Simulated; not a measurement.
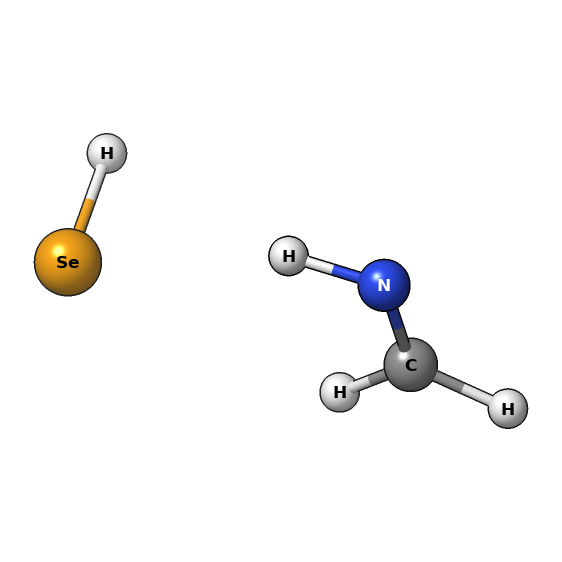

Ball-and-stick drawing of a structure. Every bond is drawn as one stick, whatever its order.

The species has charge −1 and is a spin singlet. Computed geometry: PBE0-D4/def2-TZVPD optimisation. No frequency run is at hand to confirm it as a minimum.

Q: Give the formula.

A: CH₄NSe⁻, 7 atoms: 1 carbon, 4 hydrogen, 1 nitrogen and 1 selenium. Judged by distances it falls into 2 fragments: CH3N, HSe.

Q: What is the point group of this geometry?

A: C1.

Run time: the PBE0-D4/def2-TZVPD run behind this (7 atoms in its input) took 2.3 min (wall time) on 2 threads of Arm Neoverse V1. The host was shared, and the program was a development build.
